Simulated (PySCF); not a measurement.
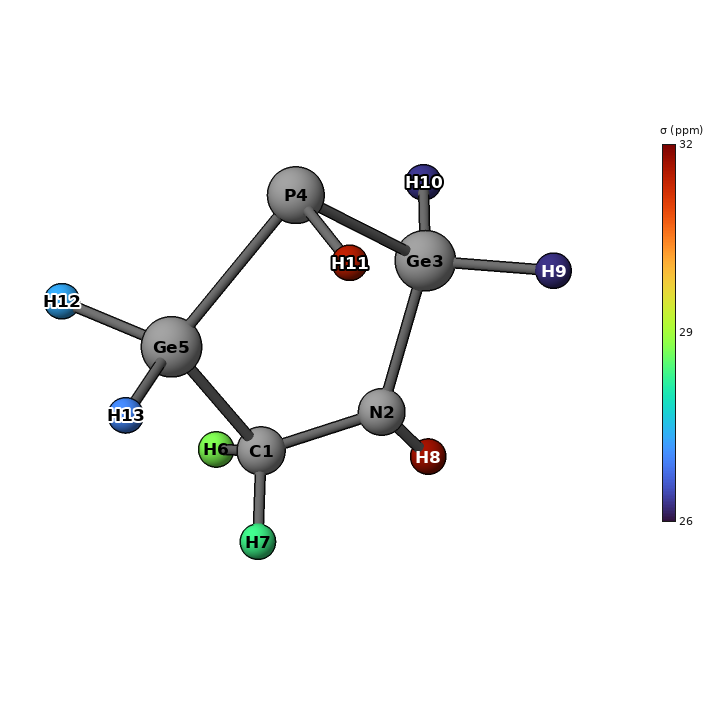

Atoms are coloured by their isotropic NMR shieldings (H only, the others grey). The computed structure is the end point of a GFN2-xTB optimisation. No frequency run is at hand to confirm it as a minimum. Method: GIAO PBE0/pcSseg-1 NMR shielding, non-relativistic, gas phase (PySCF 2.14.0).

Give the isotropic NMR shieldings of the H atoms atom by atom.

```tsv
atom	σ (ppm)
H6	28.76
H7	28.36
H8	31.69
H9	26.28
H10	26.32
H11	31.47
H12	27.34
H13	27.04
```

The geometry is semi-empirical. Around Ge, P such bond lengths and angles can be off by a tenth of an ångström or more and by several degrees, and values that hang on the shape move with them.

Cost: the PBE0/pcSseg-1 NMR shielding run behind this (13 atoms in its input) needed 61 s (wall time) on one thread of Arm Neoverse V1, with a peak memory of 0.75 GiB. The host was shared, so the time is rough.
